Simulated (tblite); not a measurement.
Geometry relaxation, with input and output: C4H10N2O2Si2

System: C4H10N2O2Si2.
Method: GFN2-xTB geometry optimisation, gas phase (tblite 0.8.0).

It belongs to a series of runs on one base structure; here: H on Si replaced by OCOCH3.

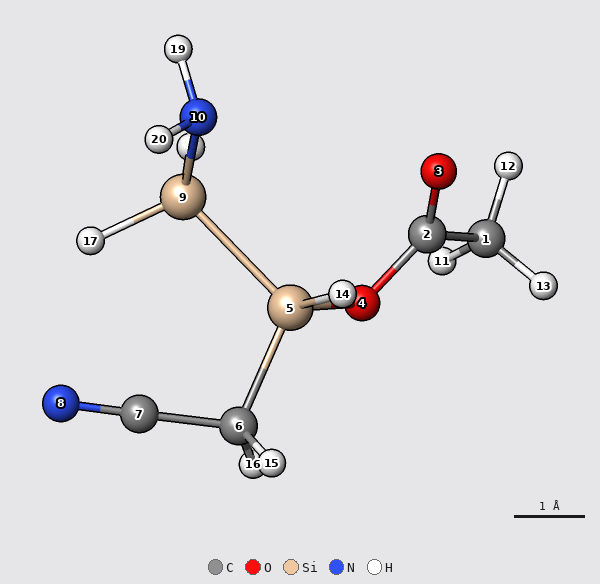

*The input geometry (ball-and-stick view, seen at a tilt; atoms are numbered from 1 in the order of the input).*

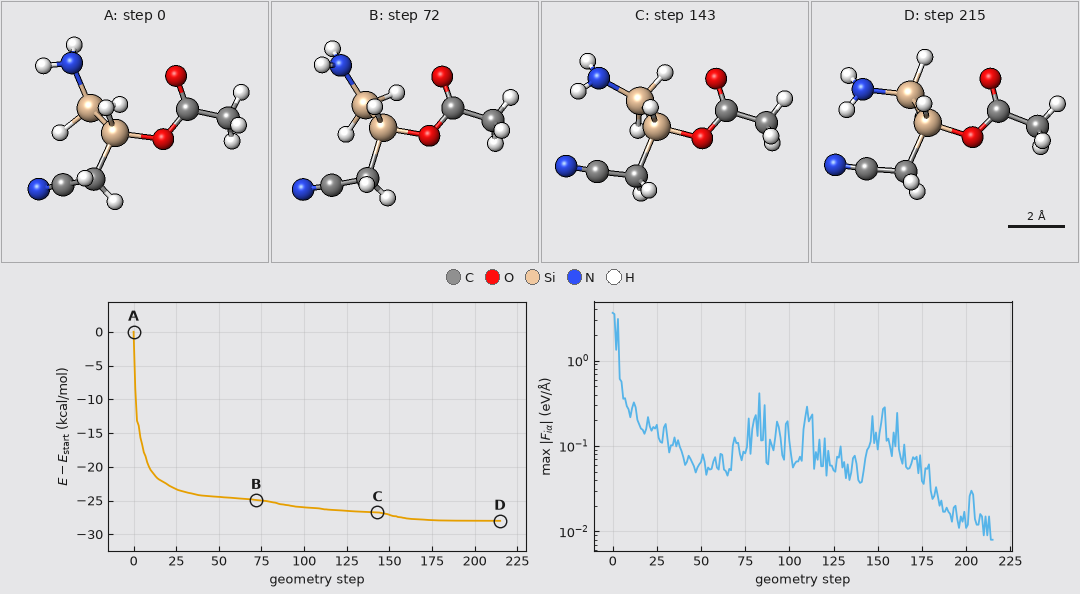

*Frames of the relaxation (ball-and-stick view, seen at a tilt) above the curves, on which the letters mark them (steps are counted from 0).*

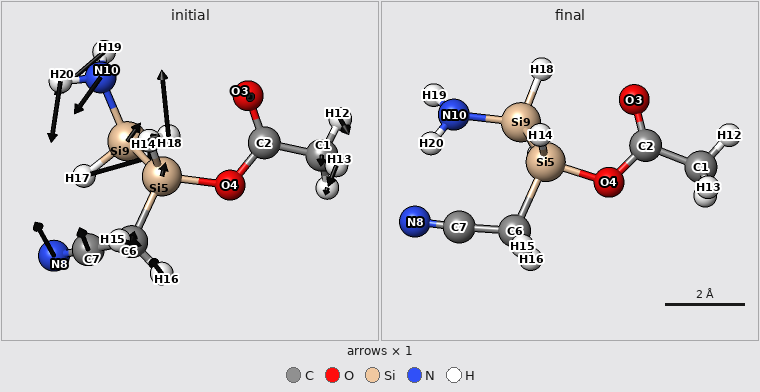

*Before (left) and after (right) the relaxation, at one scale (ball-and-stick view, seen at a tilt). The black arrows give the displacements, at true length.*

The atom that moves furthest after the best rigid fit is H17 (2.13 Å). Largest moves by element: H 2.13 Å, N 1.49 Å, C 0.83 Å, Si 0.61 Å, O 0.34 Å. Among the contacts that change: Si5–Si9 2.229 → 2.307 Å, Si9–N10 1.787 → 1.717 Å, C2–O3 1.271 → 1.204 Å, O4–Si5 1.748 → 1.684 Å. Among the angles that change: Si9–Si5–H14 106.9° → 121.6°, Si9–N10–H20 109.0° → 121.2°, O4–Si5–C6 108.2° → 96.7°. After 215 geometry steps the energy has fallen by 28.0 kcal/mol. The largest force component goes from 3.6 to 0.008 eV/Å. (Atoms are counted from 1 in the order of the input.)

The input that produced these results follows, with the program's output.

### Input
```
{"job": {"kind": "relax", "xc": "GFN2-xTB", "basis": "xTB"}, "charge": 0, "multiplicity": 1}
C      3.455300     0.873000    -0.905100
C      2.136400     0.794900    -0.202700
O      1.740400     1.723100     0.570600
O      1.393200    -0.348800    -0.406000
Si    -0.150200    -0.585600     0.380200
C     -0.588200    -2.400400     0.272900
C     -1.944000    -2.478300    -0.242300
N     -3.017000    -2.528100    -0.655400
Si    -1.717500     0.716900    -0.522400
N     -2.319500     1.900400     0.673800
H      3.349500     0.436800    -1.935900
H      3.665200     1.961600    -1.017200
H      4.191700     0.348700    -0.290900
H     -0.087300    -0.251900     1.799500
H     -0.473800    -2.839100     1.285600
H      0.115900    -2.917500    -0.421500
H     -2.857000    -0.140100    -0.943200
H     -1.151000     1.439600    -1.653300
H     -2.598000     2.816200     0.214300
H     -3.149300     1.489300     1.176700
```

The first line tells a small driver script what to run in tblite; the rest is the geometry in Å.

Run as:
```bash
OMP_NUM_THREADS=1 python <driver script> task.json out
```

### Output
```
step      E/eV     max force
  0    -846.12782    4.701
  1    -846.49414    4.805
  2    -846.69927    1.461
  3    -846.73011    3.301
  4    -846.80716    0.885
  5    -846.85058    0.683
  6    -846.90176    0.495
  7    -846.92680    0.467
  8    -846.96647    0.422
  9    -846.99403    0.332
 10    -847.01560    0.299
 11    -847.02953    0.289
 12    -847.04357    0.343
 13    -847.05751    0.324
 14    -847.06891    0.263
 15    -847.07697    0.215
 16    -847.08305    0.192
 17    -847.08865    0.177
 18    -847.09479    0.161
 19    -847.10200    0.196
 20    -847.10982    0.239
 21    -847.11699    0.192
 22    -847.12285    0.162
 23    -847.12802    0.173
 24    -847.13336    0.189
 25    -847.13900    0.193
 26    -847.14390    0.169
 27    -847.14736    0.124
 28    -847.15013    0.126
 29    -847.15321    0.179
 30    -847.15660    0.198
 31    -847.15962    0.145
 32    -847.16187    0.095
 33    -847.16380    0.116
 34    -847.16610    0.141
 35    -847.16892    0.148
 36    -847.17190    0.122
 37    -847.17455    0.119
 38    -847.17670    0.113
 39    -847.17838    0.098
 40    -847.17967    0.084
 41    -847.18066    0.072
 42    -847.18163    0.070
 43    -847.18269    0.082
 44    -847.18376    0.073
 45    -847.18464    0.072
 46    -847.18540    0.061
 47    -847.18610    0.060
 48    -847.18677    0.060
 49    -847.18735    0.066
 50    -847.18804    0.066
 51    -847.18900    0.082
 52    -847.19021    0.074
 53    -847.19118    0.056
 54    -847.19176    0.060
 55    -847.19222    0.057
 56    -847.19283    0.062
 57    -847.19382    0.074
 58    -847.19487    0.076
 59    -847.19575    0.066
 60    -847.19664    0.063
 61    -847.19763    0.085
 62    -847.19857    0.082
 63    -847.19929    0.061
 64    -847.19987    0.065
 65    -847.20041    0.060
 66    -847.20097    0.065
 67    -847.20166    0.074
 68    -847.20288    0.113
 69    -847.20418    0.137
 70    -847.20589    0.126
 71    -847.20735    0.130
 72    -847.20843    0.102
 73    -847.20936    0.084
 74    -847.21057    0.100
 75    -847.21197    0.108
 76    -847.21296    0.114
 77    -847.21399    0.214
 78    -847.21517    0.085
 79    -847.21749    0.167
 80    -847.21916    0.223
 81    -847.22177    0.271
 82    -847.22391    0.176
 83    -847.22524    0.420
 84    -847.22826    0.182
 85    -847.23231    0.140
 86    -847.23508    0.304
 87    -847.23632    0.084
 88    -847.23748    0.076
 89    -847.23975    0.130
 90    -847.24072    0.112
 91    -847.24237    0.092
 92    -847.24499    0.144
 93    -847.24652    0.203
 94    -847.24843    0.175
 95    -847.25068    0.142
 96    -847.25150    0.084
 97    -847.25237    0.072
 98    -847.25361    0.185
 99    -847.25424    0.200
100    -847.25551    0.116
101    -847.25638    0.079
102    -847.25702    0.061
103    -847.25752    0.066
104    -847.25815    0.071
105    -847.25886    0.083
106    -847.25963    0.078
107    -847.26041    0.068
108    -847.26143    0.159
109    -847.26253    0.221
110    -847.26462    0.296
111    -847.26666    0.196
112    -847.26844    0.219
113    -847.26853    0.271
114    -847.27001    0.063
115    -847.27047    0.093
116    -847.27160    0.083
117    -847.27214    0.142
118    -847.27292    0.080
119    -847.27364    0.072
120    -847.27421    0.126
121    -847.27473    0.058
122    -847.27551    0.105
123    -847.27620    0.079
124    -847.27694    0.079
125    -847.27822    0.070
126    -847.27883    0.063
127    -847.27960    0.076
128    -847.28042    0.074
129    -847.28117    0.100
130    -847.28167    0.068
131    -847.28213    0.076
132    -847.28263    0.053
133    -847.28352    0.064
134    -847.28387    0.053
135    -847.28435    0.053
136    -847.28469    0.074
137    -847.28501    0.079
138    -847.28529    0.065
139    -847.28558    0.045
140    -847.28589    0.042
141    -847.28630    0.049
142    -847.28681    0.058
143    -847.28768    0.082
144    -847.28876    0.113
145    -847.29091    0.131
146    -847.29339    0.128
147    -847.29510    0.272
148    -847.29705    0.141
149    -847.29937    0.159
150    -847.30359    0.122
151    -847.30744    0.178
152    -847.31080    0.209
153    -847.31227    0.305
154    -847.31273    0.343
155    -847.31736    0.119
156    -847.31864    0.139
157    -847.31987    0.103
158    -847.32246    0.104
159    -847.32391    0.155
160    -847.32655    0.125
161    -847.32788    0.259
162    -847.32897    0.116
163    -847.33003    0.075
164    -847.33054    0.067
165    -847.33122    0.111
166    -847.33170    0.061
167    -847.33202    0.063
168    -847.33248    0.063
169    -847.33317    0.071
170    -847.33416    0.092
171    -847.33515    0.111
172    -847.33596    0.092
173    -847.33663    0.069
174    -847.33721    0.079
175    -847.33784    0.043
176    -847.33843    0.045
177    -847.33883    0.063
178    -847.33922    0.059
179    -847.33951    0.065
180    -847.33973    0.033
181    -847.33992    0.027
182    -847.34014    0.027
183    -847.34040    0.033
184    -847.34060    0.028
185    -847.34070    0.022
186    -847.34077    0.028
187    -847.34083    0.019
188    -847.34092    0.025
189    -847.34102    0.024
190    -847.34109    0.019
191    -847.34115    0.020
192    -847.34120    0.015
193    -847.34125    0.021
194    -847.34131    0.022
195    -847.34135    0.015
196    -847.34140    0.016
197    -847.34144    0.017
198    -847.34148    0.015
199    -847.34151    0.020
200    -847.34155    0.012
201    -847.34159    0.012
202    -847.34164    0.029
203    -847.34171    0.033
204    -847.34177    0.029
205    -847.34182    0.018
206    -847.34186    0.014
207    -847.34189    0.014
208    -847.34191    0.018
209    -847.34194    0.017
210    -847.34198    0.011
211    -847.34202    0.016
212    -847.34205    0.011
213    -847.34207    0.016
214    -847.34209    0.010
215    -847.34211    0.010
```

### Trajectory as extended XYZ (Å, eV, eV/Å), 5 of the 216 frames kept, from step=0 to step=215
```
20
Properties=species:S:1:pos:R:3:forces:R:3 step=0 energy=-846.12782
C     3.4553    0.8730   -0.9051   -0.7170   0.3370  -1.0630
C     2.1364    0.7949   -0.2027   -2.3840   1.7360   2.6270
O     1.7404    1.7231    0.5706    1.0810  -3.6180  -2.8000
O     1.3932   -0.3488   -0.4060    0.1750   1.4000   1.0050
Si   -0.1502   -0.5856    0.3802    1.6800   1.2710   0.1720
C    -0.5882   -2.4004    0.2729    0.0520  -1.0560  -0.4210
C    -1.9440   -2.4783   -0.2423    0.2190  -0.6070   0.2620
N    -3.0170   -2.5281   -0.6554    0.8760  -0.0930   0.3750
Si   -1.7175    0.7169   -0.5224   -1.3630   1.2360   0.0390
N    -2.3195    1.9004    0.6738   -1.0800  -0.0720  -1.0510
H     3.3495    0.4368   -1.9359    0.3290   0.1530   1.0750
H     3.6652    1.9616   -1.0172    0.2290  -0.8820   0.2390
H     4.1917    0.3487   -0.2909   -0.0170   0.2060  -0.3900
H    -0.0873   -0.2519    1.7995    0.4170  -0.1880   0.2210
H    -0.4738   -2.8391    1.2856   -0.3830  -0.0420  -0.7350
H     0.1159   -2.9175   -0.4215   -0.6420   0.1230   0.4380
H    -2.8570   -0.1401   -0.9432    0.2330   0.4600  -0.1560
H    -1.1510    1.4396   -1.6533   -0.1140   0.2290  -0.2090
H    -2.5980    2.8162    0.2143    0.2890  -1.5220   0.9860
H    -3.1493    1.4893    1.1767    1.1190   0.9270  -0.6140
20
Properties=species:S:1:pos:R:3:forces:R:3 step=54 energy=-847.19176
C     3.2554    0.7536   -0.8832    0.0150   0.0020  -0.0070
C     1.9278    0.8036   -0.1812    0.0130  -0.0240  -0.0310
O     1.4467    1.7822    0.3247    0.0080   0.0140   0.0060
O     1.3081   -0.3668   -0.1642   -0.0100  -0.0130  -0.0060
Si   -0.2323   -0.4788    0.4990   -0.0260   0.0250  -0.0020
C    -0.4580   -2.3747    0.2155    0.0090   0.0030   0.0050
C    -1.8035   -2.7125   -0.0993   -0.0150   0.0390   0.0180
N    -2.8945   -2.9539   -0.3512   -0.0020   0.0070   0.0160
Si   -1.6487    0.9498   -0.6368   -0.0170  -0.0050  -0.0110
N    -2.3644    1.9789    0.5396   -0.0010  -0.0200  -0.0070
H     3.1482    0.2709   -1.8516   -0.0420  -0.0180   0.0100
H     3.6484    1.7572   -1.0094    0.0150   0.0160   0.0370
H     3.9437    0.1585   -0.2863    0.0230   0.0120   0.0060
H    -0.0437   -0.3631    1.9546    0.0100   0.0380  -0.0090
H    -0.1734   -2.9128    1.1201    0.0070  -0.0560  -0.0210
H     0.1859   -2.7128   -0.5971   -0.0010   0.0040  -0.0130
H    -2.6094    0.1789   -1.4559    0.0380  -0.0110  -0.0060
H    -0.9624    1.8747   -1.5476   -0.0040  -0.0210  -0.0020
H    -2.8832    2.7811    0.2231   -0.0220   0.0270   0.0100
H    -2.7959    1.5969    1.3649    0.0040  -0.0200   0.0090
20
Properties=species:S:1:pos:R:3:forces:R:3 step=108 energy=-847.26143
C     3.4325    0.7154   -0.7877    0.0140   0.0050   0.0080
C     2.0636    0.7608   -0.1736   -0.0250   0.0490  -0.0180
O     1.5886    1.7140    0.3892    0.0230  -0.0330  -0.0090
O     1.3854   -0.3670   -0.2984    0.0180   0.0000   0.0110
Si   -0.1493   -0.3916    0.3940    0.0110   0.0320   0.0310
C    -0.5705   -2.2381    0.0542   -0.0810  -0.0040  -0.0160
C    -1.9121   -2.4712    0.4679   -0.1220  -0.0070   0.0310
N    -3.0014   -2.6018    0.8008    0.1570   0.0160  -0.0210
Si   -1.5847    1.0037   -0.7501    0.0050   0.0220  -0.0080
N    -2.6670    1.6715    0.4009    0.0370   0.0280   0.0290
H     3.3629    0.3567   -1.8121    0.0030  -0.0230   0.0250
H     3.8871    1.7006   -0.7632   -0.0270   0.0360  -0.0020
H     4.0518    0.0233   -0.2205   -0.0140  -0.0460  -0.0200
H     0.0826   -0.3030    1.8403    0.0020   0.0110   0.0140
H     0.0944   -2.9191    0.5864   -0.0030   0.0090  -0.0250
H    -0.5022   -2.4471   -1.0146    0.0440  -0.0380   0.0170
H    -2.2395    0.2101   -1.8190   -0.0100   0.0040  -0.0300
H    -0.9705    2.1524   -1.4268    0.0000  -0.0130   0.0060
H    -3.4038    2.2844    0.0930    0.0000  -0.0200   0.0230
H    -2.9530    1.1566    1.2170   -0.0350  -0.0280  -0.0440
20
Properties=species:S:1:pos:R:3:forces:R:3 step=161 energy=-847.32788
C     3.4880    0.5409   -0.9428   -0.0460  -0.0080   0.0180
C     2.1490    0.7815   -0.3032   -0.0980   0.0790   0.0830
O     1.7306    1.8556    0.0509    0.0920  -0.1620  -0.0530
O     1.4342   -0.3226   -0.1591   -0.0110   0.0860  -0.0170
Si   -0.0929   -0.2436    0.5508    0.0130  -0.0130  -0.0540
C    -0.5931   -2.0751    0.1942   -0.0840  -0.0510   0.0110
C    -1.9559   -2.2516    0.5657   -0.1350  -0.0080   0.0440
N    -3.0592   -2.3315    0.8721    0.2440   0.0280  -0.0820
Si   -1.4840    1.2499   -0.5334   -0.0280  -0.0080   0.0900
N    -3.0072    1.1040    0.2612    0.0550   0.0250  -0.1300
H     3.3367    0.2187   -1.9718    0.0010  -0.0140   0.0290
H     4.0788    1.4502   -0.9283   -0.0010   0.0430   0.0020
H     4.0055   -0.2516   -0.4074   -0.0060  -0.0140  -0.0220
H     0.1839   -0.1660    1.9921    0.0100   0.0030  -0.0280
H     0.0229   -2.7850    0.7506   -0.0250   0.0470  -0.0360
H    -0.4863   -2.2927   -0.8728   -0.0140  -0.0080   0.0940
H    -1.4826    0.9390   -1.9900   -0.0180   0.0290   0.0160
H    -1.1297    2.6607   -0.3987   -0.0160   0.0090  -0.0260
H    -3.7474    1.7372   -0.0025    0.0540  -0.0590   0.0400
H    -3.3965    0.1926    0.4501    0.0140  -0.0040   0.0190
20
Properties=species:S:1:pos:R:3:forces:R:3 step=215 energy=-847.34211
C     3.4858    0.5481   -0.9612    0.0000  -0.0010   0.0020
C     2.1619    0.7449   -0.2810    0.0050  -0.0010  -0.0020
O     1.7892    1.7711    0.2275    0.0000   0.0000  -0.0010
O     1.4047   -0.3368   -0.2786    0.0040   0.0010  -0.0010
Si   -0.0867   -0.2323    0.4975   -0.0050   0.0010   0.0010
C    -0.6079   -2.0745    0.2368    0.0010   0.0000   0.0040
C    -1.9828   -2.2103    0.5636    0.0010   0.0040   0.0050
N    -3.0982   -2.2536    0.8239   -0.0010  -0.0010  -0.0010
Si   -1.4833    1.2814   -0.5416    0.0010  -0.0080   0.0010
N    -3.0023    1.0380    0.2209   -0.0020  -0.0060   0.0050
H     3.3215    0.2148   -1.9837   -0.0050   0.0030   0.0080
H     4.0494    1.4759   -0.9546   -0.0050  -0.0020  -0.0010
H     4.0414   -0.2284   -0.4392   -0.0010   0.0030  -0.0040
H     0.2413   -0.1225    1.9247    0.0020   0.0000  -0.0030
H    -0.0222   -2.7486    0.8630   -0.0030  -0.0030  -0.0040
H    -0.4640   -2.3680   -0.8041    0.0020  -0.0020  -0.0020
H    -1.4645    1.0642   -2.0138    0.0020   0.0030   0.0020
H    -1.1713    2.6960   -0.3402    0.0020   0.0010  -0.0010
H    -3.7751    1.6409   -0.0079   -0.0030   0.0030  -0.0020
H    -3.3419    0.1103    0.4254    0.0040   0.0060  -0.0050
```

### Results in brief

```json
{"quantity": "outcome", "value": "converged"}
{"quantity": "total energy", "value": "−847.3421 eV"}
{"quantity": "hardware", "value": "1 CPU thread, shared host"}
{"quantity": "wall time", "value": "3.8 s"}
{"quantity": "peak memory", "value": "0.18 GiB"}
```

Hardware: one thread of Arm Neoverse N1. The machine was shared with other jobs.
